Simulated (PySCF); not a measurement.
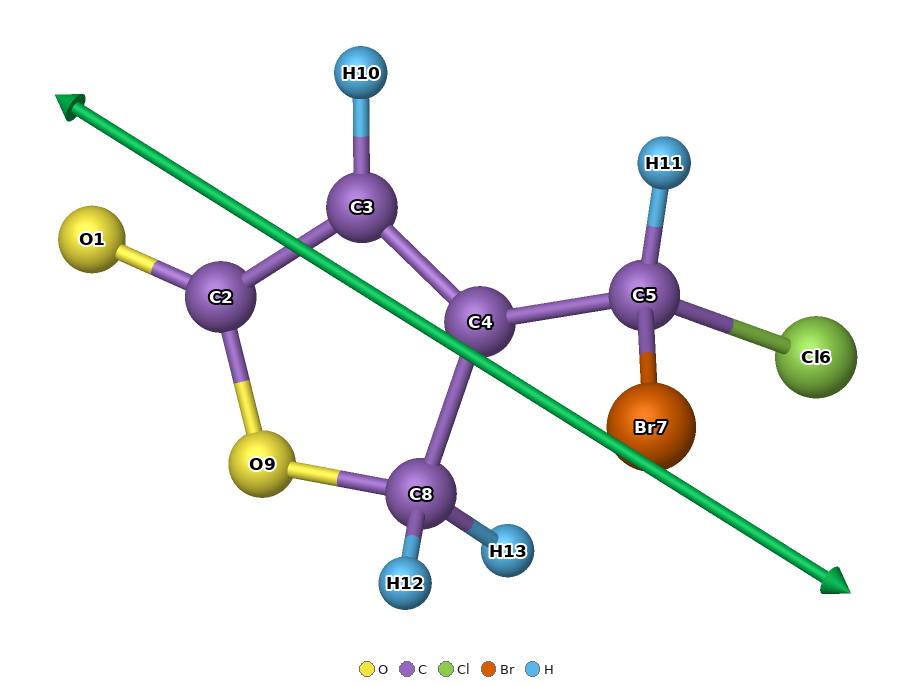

The double arrow shows the direction of the transition dipole to excited singlet state 4 (its length means nothing). The geometry was computed by an optimisation with GFN2-xTB. No frequency run is at hand to confirm it as a minimum. Level of theory: TDDFT CAM-B3LYP/def2-SVPD, vertical, gas phase, core orbitals frozen in the response (PySCF 2.14.0).

How is the transition polarised?

Nearly parallel to the O1–C2 bond.

Give its energy, strength and character.

6.09 eV (204 nm), oscillator strength 0.36, mainly HOMO−1 → LUMO (weight 0.56); transition dipole 3.98 D.

The geometry is semi-empirical. Around Br such bond lengths and angles can be off by a tenth of an ångström or more and by several degrees, and values that hang on the shape move with them.

Time and hardware: the TDDFT CAM-B3LYP/def2-SVPD run behind this (13 atoms in its input) took 79 s on one thread of Arm Neoverse V2, with a peak memory of 1.2 GiB. The host was shared with other jobs, which can slow a run.
